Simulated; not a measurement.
Consider C2H8BFO.

```xyz
13

B     0.0954   -0.0040    0.1130
O     1.6125   -0.1559    0.1996
C    -0.6752   -1.2911    0.5728
C    -0.4112    0.9318   -1.0474
H     1.2920    0.5719    1.1530
F     0.3015    0.9699    1.5157
H     2.0561    0.3628   -0.4790
H    -0.7012   -2.0212   -0.2433
H    -1.7122   -1.0647    0.8331
H    -0.2057   -1.7767    1.4319
H    -0.3767    0.4008   -2.0050
H     0.1761    1.8497   -1.1540
H    -1.4513    1.2267   -0.8905
```

A transition-state structure; geometry: PBE0-D4/def2-TZVP.

Level of theory: RKS PBE0-D4/def2-TZVPP.

Q: What can the converged electron density and electron localisation function tell about the bonding?

A: C–B (1.57 Å): the density is about 1.5 e/Å³ at the midpoint; the ELF peaks at about 1 between the atoms, as expected for a covalent bond.
C–H (1.09 Å): ρ at the midpoint is about 1.9 e/Å³; the ELF climbs to about 1 towards the hydrogen, as it does in any bond to H; a covalent bond by its length.

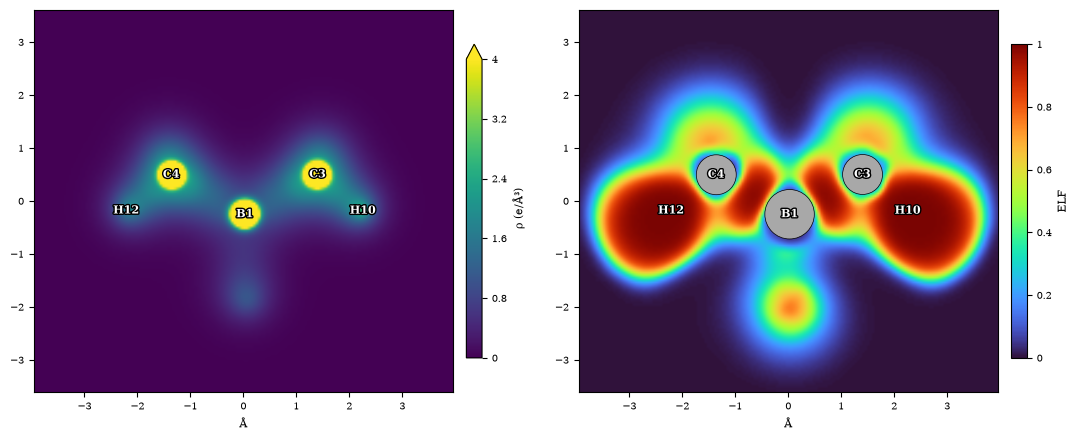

Computed electron density and electron localisation function on the plane of atoms B1, C3 and H10, in this order. Grey discs cover the atomic cores in the ELF map. 

Cost: the PBE0-D4/def2-TZVPP run behind this (13 atoms in its input) took 1.6 s of wall time on 8 threads of Arm Neoverse V1. Command: `dft run in.yaml --threads 8 --pin off --events-out ev --progress --plain --max-ram 19148MiB`. The host was shared with other jobs. The program was a development build.
